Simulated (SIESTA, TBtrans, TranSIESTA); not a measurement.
# V chain with one bond drawn out by 0.9 Å: electron transport, part 2 of 6

Wanted: T(E) and the current-voltage curve of V chain with one bond drawn out by 0.9 Å. The current runs along the third cell vector; the first and last atoms are layers of the leads.

SIESTA 5.4.2, TranSIESTA 5.4.2 and TBtrans 5.4.2; PBE, numerical atomic orbitals (DZP), PseudoDojo norm-conserving files converted to PSML; Green functions with half-infinite leads (the session's first sound run).

So far. Step 2 (Bulk run of the lead): SIESTA lists orbital radii in bohr. The longest on the lead's atoms, 7.34 bohr, is 3.88 Å, so two such orbitals overlap up to 7.77 Å; the nearest atoms of layers two apart are 11.00 Å apart. The projectors of the pseudopotentials let the Hamiltonian reach a little farther than the overlap. Step 3 (Self-consistent junction, 0 V): The open region is not held to a fixed charge; it ends 0.022 electron under neutrality, which is small.

## Step 4: T(E) at 0 V

This step: PBE, numerical atomic orbitals (DZP), PseudoDojo norm-conserving files converted to PSML; open system by non-equilibrium Green functions (TBtrans 5.4.2).

With the Hamiltonian fixed, the transmission follows on an energy grid along the real axis; no further self-consistency is needed.

Contents of TBT.fdf:

```
TS.Voltage 0 eV
%block TBT.k
  1 0 0 0.0
  0 1 0 0.0
  0 0 1 0.0
%endblock TBT.k
%block TBT.Contour.line
  from -2.0125 eV to 2.0125 eV
  delta 0.025 eV
  method mid-rule
%endblock TBT.Contour.line
TBT.T.Bulk true
TBT.DOS.Gf true
TBT.T.Eig 3
TBT.Elecs.Eta 0.0001 eV
TBT.DOS.A true
TBT.Current.Orb true
%include DEV.fdf
```

Run with:

```bash
$ OMP_NUM_THREADS=1 mpirun -n 4 tbtrans TBT.fdf > main.tbt0.out
```

What it wrote:

```text
[set-up: chosen lines alone; mixer, timer, moment and ruler lines and repeats of a warning are left out throughout]
                           *  WELCOME TO TBtrans  *
reinit: Reading from file TBT.fdf
reinit: System Label: DEV
tbt: Number of transport k-points = 1
tbt: Electronic temperature (reference)             =  300.0000 K
tbt: No applied bias
tbt:           >> Electrodes <<
tbt: >> Left
tbt:   Chemical shift                               =    0.000000 eV
tbt:   Electronic temperature                       =  300.000000 K
tbt:   Electrode self-energy imaginary Eta          =  0.1000E-03 eV
tbt: >> Right
tbt:   Chemical shift                               =    0.000000 eV
tbt:   Electronic temperature                       =  300.000000 K
tbt:   Electrode self-energy imaginary Eta          =  0.1000E-03 eV
ts:              >> TBtrans contour <<
 Left principal cell is perfect!
 Right principal cell is perfect!
Region (4): [A]-device
  [ 5 -- 8 ]
  [ 1 -- 4 ]
  [ 5 -- 7 ]
  [ 9 -- 12 ]
  [ 6 -- 8 ]
Region (3): [TRI] device region
tbt: [memory] sum of electrode and sparse: 1.084 MB
tbt: Estimated file size of DEV.TBT_UP.nc: 2.996 MB
[...]
Currents (ensure entire Fermi function window):
Left -> Right, V [V] / I [A]:  0.00000     V /  0.00000     A
Left -> Right, V [V] / P [W]:  0.00000     V /  0.00000     W
[...]
tbt: Estimated file size of DEV.TBT_DN.nc: 2.996 MB
[...]
Currents (ensure entire Fermi function window):
Left -> Right, V [V] / I [A]:  0.00000     V /  0.00000     A
Left -> Right, V [V] / P [W]:  0.00000     V /  0.00000     W
```

Run time: 4.3 s. Hardware: 4 MPI ranks of Arm Neoverse V2, shared host; peak memory 0.18 GiB.

This step gave:

* transmission of spin up: 1.229
* transmission of spin down: 0.8084
* open channels, spin up: 5.996
* open channels, spin down: 3.998
* conductance: 1.019 G₀
* thermopower: 0.3507 μV/K

Each spin. The transmission by energy, zero at the Fermi level:

```csv
energy (eV),up,down
-2.0000,0.954,0.290
-1.7500,0.984,0.390
-1.5000,1.55,0.569
-1.3500,1.68,0.708
-1.2500,1.64,0.803
-1.0000,1.42,0.977
-0.8000,1.29,1.00
-0.7500,1.26,0.989
-0.5000,1.44,0.906
-0.4500,1.46,0.891
-0.2500,1.29,0.840
0.0000,1.23,0.808
0.2500,1.25,0.812
0.5000,1.32,0.846
0.7500,1.54,0.920
0.8750,1.67,0.985
1.0000,0.987,1.08
1.2500,0.962,1.11
1.5000,0.941,1.05
1.7500,0.932,1.11
2.0000,0.946,1.22
```

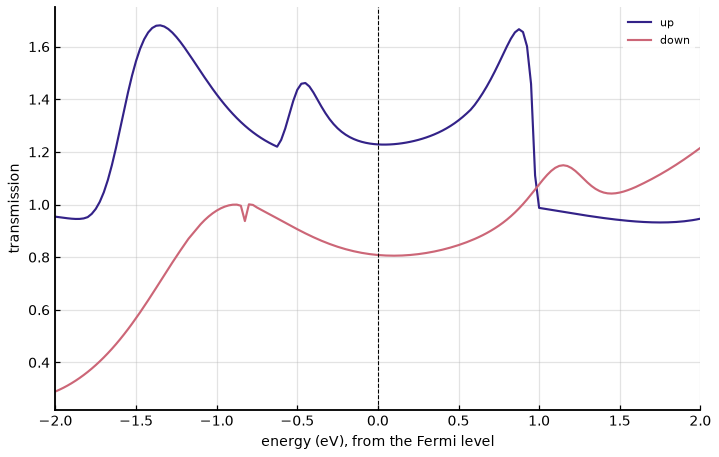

Transmission, plotted against energy.

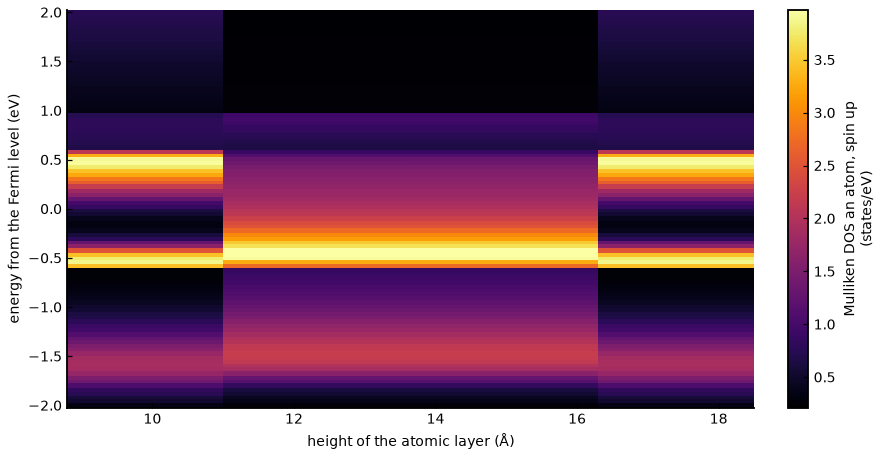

Mulliken DOS an atom, spin up over height of the atomic layer and energy from the Fermi level.

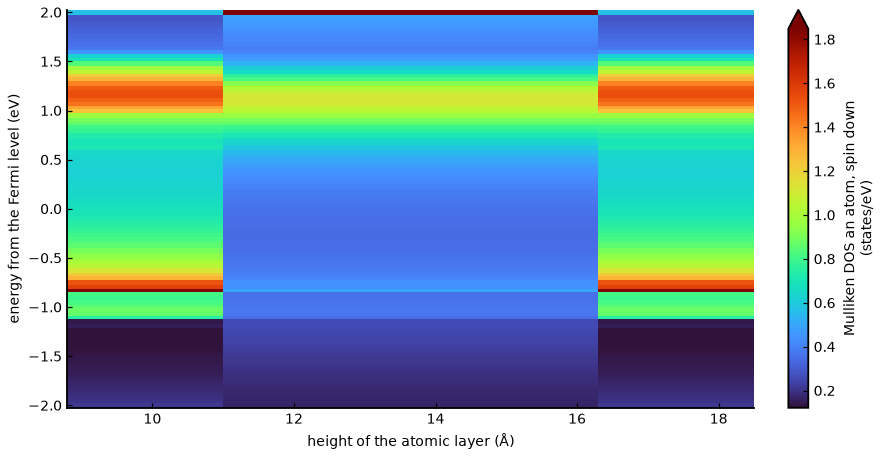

Mulliken DOS an atom, spin down over height of the atomic layer and energy from the Fermi level.

Each spin. Open channels of the lead against energy, zero at the Fermi level:

```csv
energy (eV),up,down
-2.000,2.99,1.000
-1.500,4.00,1.000
-1.000,4.00,3.00
-0.500,5.99,4.00
0.000,6.00,4.00
0.500,5.99,4.00
1.000,2.00,5.99
1.500,2.00,5.99
2.000,2.00,4.00
```

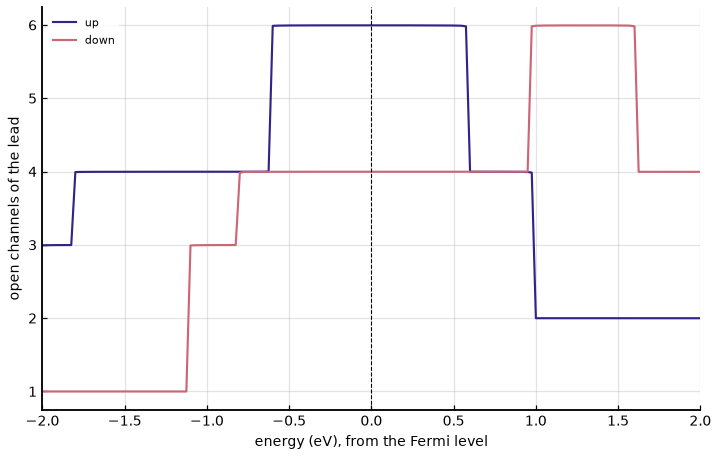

Open channels of the lead, plotted against energy.

The density of states has structure finer than the step of the table below, so its rows give means over 0.2 eV, whole bins alone (the curve runs from -2 to 2 eV). Peaks (eV: height): up -1.52: 8.10, -0.50: 15.4, 0.47: 10.6; down -1.18: 5.04, -0.82: 4.66, 1.15: 5.29.

Each spin; device region. Table of density of states by energy, zero at the Fermi level; means over each step; values in states/eV:

```csv
energy (eV),up,down
-1.8,3.97,0.705
-1.6,7.56,0.696
-1.4,7.21,0.718
-1.2,5.19,1.39
-1.0,3.63,2.40
-0.8,2.68,3.53
-0.6,8.33,2.95
-0.4,11.8,2.45
-0.2,6.12,2.21
0.0,5.59,2.09
0.2,7.50,2.07
0.4,10.0,2.17
0.6,5.29,2.53
0.8,3.22,3.10
1.0,2.08,4.46
1.2,1.30,5.06
1.4,1.44,3.45
1.6,1.60,1.84
1.8,1.77,1.52
```

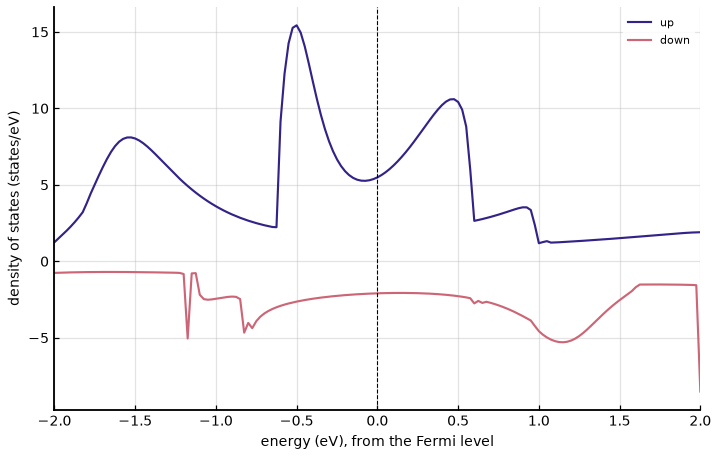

Density of states against energy. Down spins are drawn negative.

Table of eigenchannel transmission by energy, zero at the Fermi level:

```csv
energy (eV),channel 1 up,channel 2 up,channel 3 up,channel 1 down,channel 2 down,channel 3 down
-2.000,0.954,5.0e-5,5.0e-5,0.290,6.4e-13,9.8e-14
-1.500,0.914,0.228,0.228,0.569,8.6e-12,8.6e-12
-1.000,0.935,0.258,0.113,0.977,3.0e-4,3.0e-4
-0.500,0.966,0.150,0.0992,0.900,0.00585,3.8e-5
0.000,0.995,0.0690,0.0690,0.800,0.00702,7.7e-4
0.500,0.996,0.141,0.141,0.820,0.0130,0.00652
1.000,0.961,0.0262,2.0e-6,0.896,0.0753,0.0753
1.500,0.917,0.0241,3.5e-10,0.958,0.0818,0.00299
2.000,0.928,0.0188,2.4e-9,0.975,0.240,3.1e-5
```

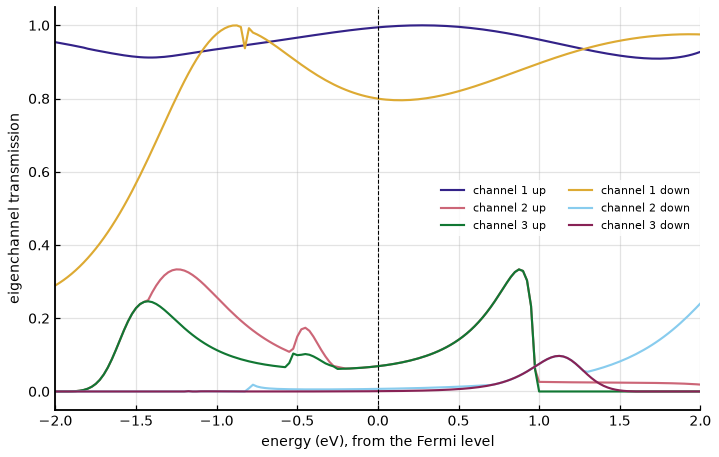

Eigenchannel transmission, plotted against energy.

The conductance is 1.02 G0. The largest eigenchannels at the Fermi level pass 0.99, 0.80, 0.069 and 0.069. By hand: With G0 = 2e²/h = 77.48 µS, G = 1.02 × 77.48 µS = 79.0 µS, a resistance of 12.7 kΩ. Mott's formula S = −(π²k²T/3e) d ln T/dE has the factor 7.33 µV/K × eV at 300 K; T(−0.05 eV) = 2.044 and T(+0.05 eV) = 2.034 give a slope of -0.0452 per eV and S ≈ 0.331 µV/K, against 0.351 from the full integral.

(Continued in part 3 of 6.)

[Logs are printed without paths, hosts, clocks, repeated set-up lines and the standing remarks that a program may print on its own settings, such as how far it seeks lower states.]

[Hosts, paths, dates, database ids (printed as entryN), source tags and the programs' standing remarks are cut or masked in the printed files.]

[The hand estimate by Mott's formula is printed only where it lies within 25 % of the full integral.]
